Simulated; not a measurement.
**C2H9BS: density, localisation and related maps**

Input file:

```
crystal:
  periodic: [false, false, false]
  atoms:
    - {symbol: B, position_ang: [0.130396, -0.380413, 0.086030]}
    - {symbol: H, position_ang: [0.002709, -1.483651, 0.570809]}
    - {symbol: C, position_ang: [0.085026, -0.317902, -1.511348]}
    - {symbol: C, position_ang: [1.171160, 0.582879, 0.825366]}
    - {symbol: H, position_ang: [-1.808370, 0.142252, 1.922390]}
    - {symbol: S, position_ang: [-1.736406, 0.478046, 0.622971]}
    - {symbol: H, position_ang: [0.032799, 0.701060, -1.911395]}
    - {symbol: H, position_ang: [1.021565, -0.748162, -1.885942]}
    - {symbol: H, position_ang: [-0.720768, -0.901924, -1.967995]}
    - {symbol: H, position_ang: [1.084197, 0.596237, 1.916786]}
    - {symbol: H, position_ang: [2.179304, 0.211359, 0.605881]}
    - {symbol: H, position_ang: [1.141229, 1.619466, 0.470898]}
    - {symbol: H, position_ang: [-2.582739, -0.499247, 0.255550]}
basis:
  gaussian: {orbitals: def2-TZVPP}
hamiltonian: {xc: pbe0, dispersion: d4}
output: {orbitals: {seedname: orbitals}}
```

Run with:

```sh
dft run in.yaml --threads 4 --pin off --events-out ev --progress --plain --max-ram 9574MiB
```

The reactant side of a reaction path; geometry: PBE0-D4/def2-TZVP.

Method: RKS PBE0-D4/def2-TZVPP.

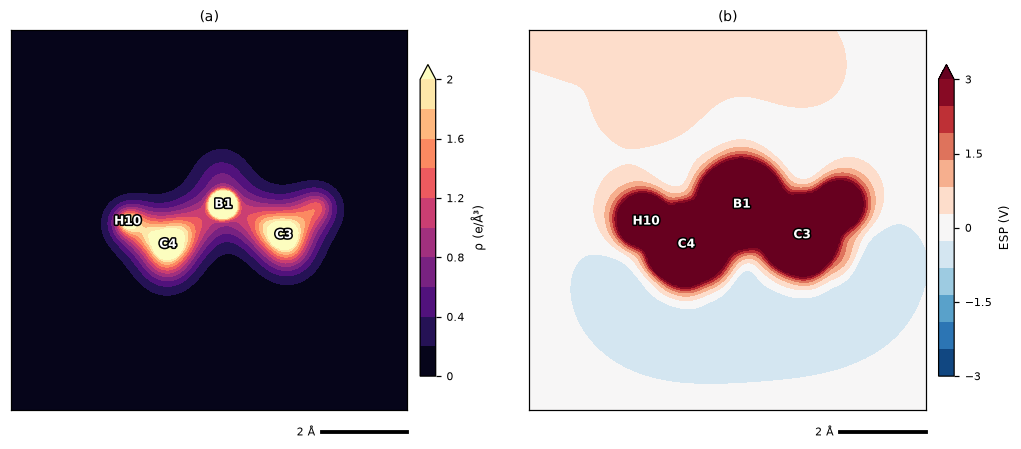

Figure 1. (a) total electron density; (b) molecular electrostatic potential on the plane of atoms B1, C4 and H10.

**Read the bonding off the picture.**

The section cuts through B, C and H sites.
C–B (1.60 Å): ρ at the midpoint is about 1.3 e/Å³.
C–H (1.09 Å): ρ at the midpoint is about 1.9 e/Å³.
In this plane, outside the dense part of the molecule, the potential is most negative (−0.8 V) near C3 and C4.

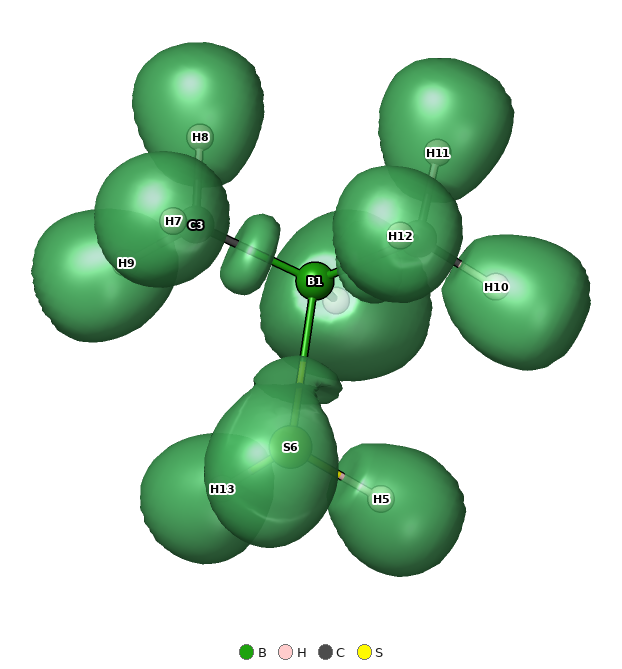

Figure 2. Isosurface of the electron localisation function at 0.85 (green), seen at an oblique angle. Only the valence region is drawn (cores and ρ < 0.01 e/Å³ removed).

**Identify the bonds, lone pairs and shells in this picture.**

The surface consists of two regions between bonded B–C atoms (shared pairs), nine regions around hydrogen nuclei and one region on S in which the atom's valence shell and bonds are merged. Along the contacts the grid gives the following. C–B (1.60 Å): the ELF peaks at about 1 between the atoms, as expected for localised, covalent bonding. B–S (2.12 Å): the ELF peaks at about 0.95 between the atoms (a covalent bond).

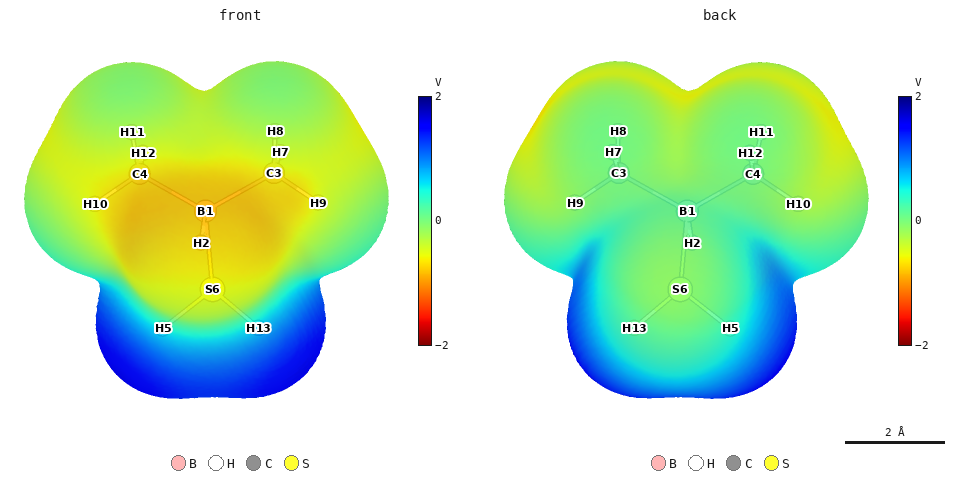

Figure 3. The electrostatic potential painted on the density surface at 0.001 e/bohr³, seen from the front and from behind; red is negative and blue positive.

**Describe the electrostatic potential map.**

The most negative region (about −0.8 V, or −18 kcal/mol for a unit charge) lies over H2, the most positive (about +1.6 V, or +37 kcal/mol for a unit charge) over H5 and H13.

Timing: the PBE0-D4/def2-TZVPP run behind this (13 atoms in its input) needed 2.3 s (wall time) on 4 threads of Arm Neoverse V2. The host was shared, and the program was a development build.
